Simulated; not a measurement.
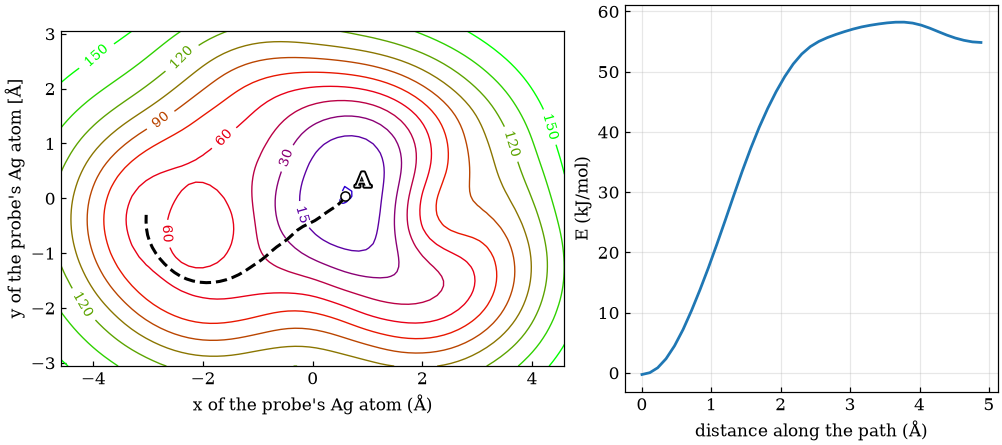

CH₂BClSi (SMILES [SiH]#CBCl) with the probe Ag+. The probe is moved over a plane parallel to the molecule's main plane, 2.30 Å above it. Coordinates scanned: (1) x of the probe's Ag atom; (2) y of the probe's Ag atom. Nothing is relaxed (molecule and probe rigid). The scan uses a 19 × 13 grid. Energies are in kJ/mol, from the lowest grid point. Level of theory: RKS PBE0-D4/def2-SVP.

The picture shows contour lines labelled in kJ/mol (none above 150), a line along the lowest path, the energy along the path at the right, the start A. Between grid points the surface is interpolated.

Q: Describe the path and its barrier.

A: The easiest path leads from the well at x of the probe's Ag atom = 0.51 Å, y of the probe's Ag atom = 0.00 Å [nearest 1 C at 2.33 Å] to the well at about x of the probe's Ag atom = −3.04 Å, y of the probe's Ag atom = −0.30 Å, about 55 kJ/mol higher. Its highest point lies about 59 kJ/mol above the bottom of the first well on the interpolated surface, at about x of the probe's Ag atom = −2.62 Å, y of the probe's Ag atom = −1.28 Å. Seen from the upper well the barrier is about 3.4 kJ/mol. This is the barrier on the constrained surface; relaxing the other coordinates would change it.

The run behind this (7 atoms in its input) took 51 min of wall time on one thread of Arm Neoverse N1. Launch command: `dft run input.yaml --threads 1 --pin off --max-ram 2560MiB --backend cpu --events-out ev --progress --plain --runs-dir out`. The host was shared with other jobs. The program was a development build.
